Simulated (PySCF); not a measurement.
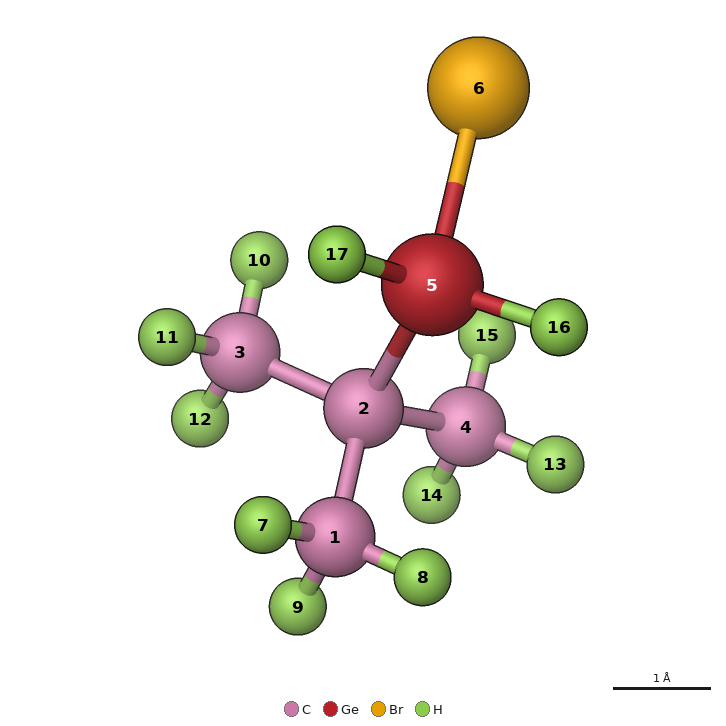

Numbered structure. Computed geometry: GFN2-xTB optimisation. No frequency run is at hand to confirm it as a minimum.

Which atoms are bonded, and how long are the bonds?

```json
{"bond": "C1–C2", "length (Å)": "1.524"}
{"bond": "C1–H7", "length (Å)": "1.090"}
{"bond": "C1–H8", "length (Å)": "1.090"}
{"bond": "C1–H9", "length (Å)": "1.090"}
{"bond": "C2–C3", "length (Å)": "1.524"}
{"bond": "C2–C4", "length (Å)": "1.524"}
{"bond": "C2–Ge5", "length (Å)": "2.027"}
{"bond": "C3–H10", "length (Å)": "1.091"}
{"bond": "C3–H11", "length (Å)": "1.091"}
{"bond": "C3–H12", "length (Å)": "1.090"}
{"bond": "C4–H13", "length (Å)": "1.091"}
{"bond": "C4–H14", "length (Å)": "1.090"}
{"bond": "C4–H15", "length (Å)": "1.091"}
{"bond": "Ge5–Br6", "length (Å)": "2.285"}
{"bond": "Ge5–H16", "length (Å)": "1.523"}
{"bond": "Ge5–H17", "length (Å)": "1.523"}
```

Timing: the TDDFT PBE0/def2-SVPD run behind this (17 atoms in its input) needed 71 s of wall time on one thread (processor not recorded).
